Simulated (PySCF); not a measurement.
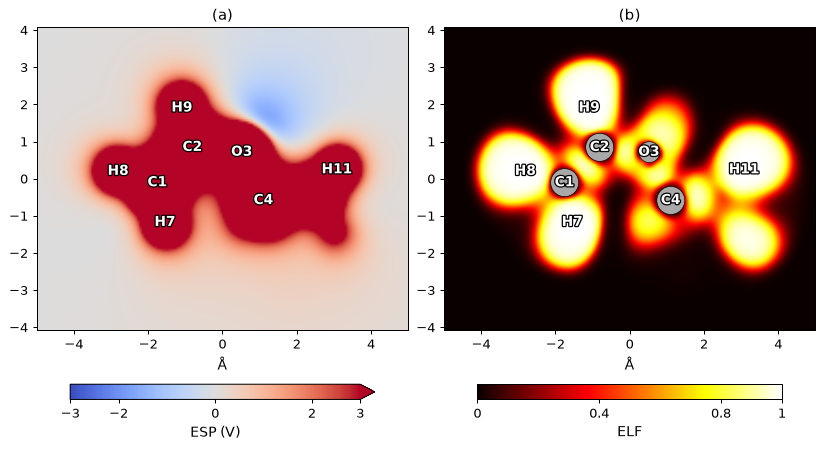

Figure. C$_{5}$H$_{10}$O (SMILES C=COC(C)C). (a) electrostatic potential; (b) electron localisation function on the plane of atoms C2, O3 and C4. Grey discs cover the atomic cores in the ELF map.

Geometry: PBE0-D3(BJ)/def2-SVP.

Level of theory: PySCF, CAM-B3LYP/def2-SVPD, SCF density, gas phase.

Input

```
{"job": {"kind": "uv", "xc": "CAM-B3LYP", "basis": "def2-SVPD", "ip": true}, "charge": 0, "multiplicity": 1}
C      2.237323    -0.676466     0.448212
C      1.452709     0.114765     1.190099
O      0.241890     0.615398     0.906003
C     -0.380966     0.285333    -0.330281
C     -1.392971     1.378764    -0.601013
C     -1.010727    -1.095641    -0.258745
H      1.961716    -1.053768    -0.537609
H      3.211031    -0.964370     0.845437
H      1.775511     0.458098     2.178554
H      0.389094     0.303963    -1.124146
H     -2.148761     1.404509     0.198807
H     -0.899704     2.360470    -0.639571
H     -1.904202     1.204354    -1.558897
H     -1.495112    -1.348397    -1.213803
H     -0.262509    -1.869160    -0.036855
H     -1.774298    -1.117856     0.533822
```

Run with:

```sh
OMP_NUM_THREADS=1 python probes_run.py task.json out
```

### Describe what can be read from this map.

The plane passes through C, O and H nuclei.
C–C (1.34 Å): the ELF peaks at about 0.95 between the atoms (a short, multiple covalent bond).
C–O (1.34 Å): the ELF peaks at about 0.90 between the atoms (a polar covalent bond).
C–H (1.09 Å): the ELF climbs to about 1 towards the hydrogen, as it does in any bond to H (a covalent bond by its length).
C–O (1.42 Å): the ELF peaks at about 0.90 between the atoms, as expected for a shared but strongly polarised pair.
The ELF also peaks beside O3, away from the bonds: lone-pair regions.
Outside the dense part of the molecule the potential is most negative (−1.6 V) near O3.

The TDDFT CAM-B3LYP/def2-SVPD run behind this (16 atoms in its input) took 46 s of wall time on one thread (processor not recorded).
